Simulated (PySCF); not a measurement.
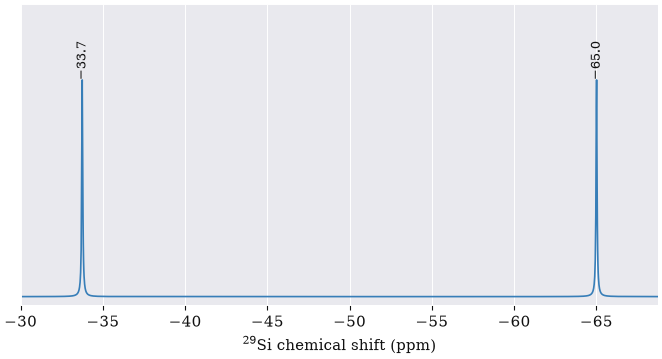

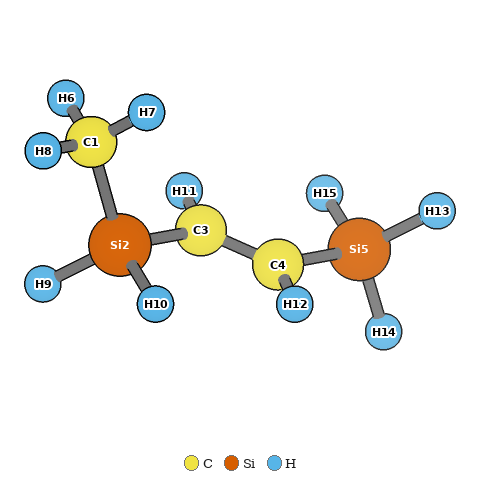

Spectrum and numbered structure of C₃H₁₀Si₂, SMILES C[SiH2]/C=C/[SiH3]. GIAO shifts, PBE0/pcSseg-1 (IEF-PCM cyclohexane), PySCF, at a PBE0-D3(BJ)/def2-SVP geometry (no frequency check), against TMS for ²⁹Si computed at the same level. fully decoupled, line heights follow the number of nuclei, widths are arbitrary (no quadrupolar broadening); values of one conformer, averaged over nuclei that symmetry or rotation about single bonds exchange, these motions taken as fast; other conformers aren't averaged in.

**Which atoms give which ²⁹Si line?**

| δ (ppm) | nuclei | atoms |
| --- | --- | --- |
| −33.7 | 1 | Si2 |
| −65.0 | 1 | Si5 |

Time and hardware: the PBE0/pcSseg-1 NMR shielding run behind this (15 atoms in its input) took 23 s on one thread of Arm Neoverse N1, with a peak memory of 0.88 GiB. The host was shared, so the time is rough.
